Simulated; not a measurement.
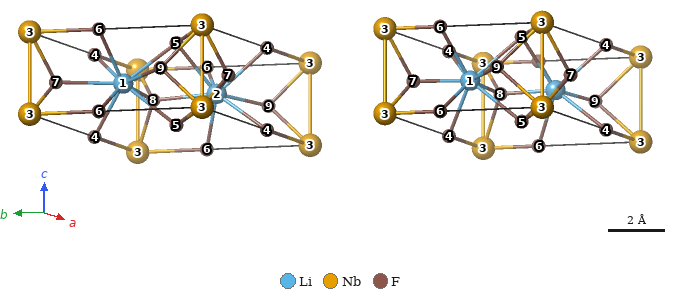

Two geometries of solid Li$_{2}$NbF$_{6}$ (built on the Ti6Si2B type) (coarse preliminary run), drawn at one scale. One is the start of a relaxation, the other its converged end. The picture is a ball-and-stick view of the cell of the calculation, seen from a free direction.

Theory: DFT PBE, scalar-relativistic, plane waves, PAW. (plane-wave cutoff 420 eV; k-point mesh 3 × 3 × 6; occupations gaussian; smearing width 0.1 eV; no spin polarisation; cell and atoms relaxed; force threshold 0.04 eV/Å; at most 70 steps)

### Which geometry has the lower energy?

The right one is the relaxed one. Case: Ti6Si2B type (P-62m, No. 189). Over 8 accepted moves (10 points after the start) the energy falls by 170 meV per atom. The largest force component goes from 1.1 to 0.013 eV/Å. Pressure: −12.63 GPa at the start and −0.35 GPa at the end. At 2 points the geometry stayed and the basis and grid were re-selected for the new cell (energy shift of 1.9 meV per atom at most each time). The largest moves relative to the cell, 0.28 Å, are those of F4, F5 and F6. F4 goes along +a. Li and Nb stay in place. The drawn cell changes as follows: a = b 6.283 → 5.727 Å (−8.8 %), c 3.083 → 3.181 Å (+3.2 %); the volume changes by −14.3 %. Some distances before and after: Nb3–F4 2.516 → 2.010 Å, Li1–F7 2.433 → 2.051 Å, Nb3–F7 2.164 → 2.291 Å, Nb3–Nb3 3.083 → 3.181 Å. Among the angles between lasting bonds that change: Nb3–F8–Nb3 90.8° → 87.9°. The space group stays P-62m (No. 189). The run took 52 s on 1 thread of Arm Neoverse V2, on a shared host, peak memory 0.34 GiB.

Limits of the set-up: an odd number of electrons was run without spin polarisation, which fails if the electron would localise.
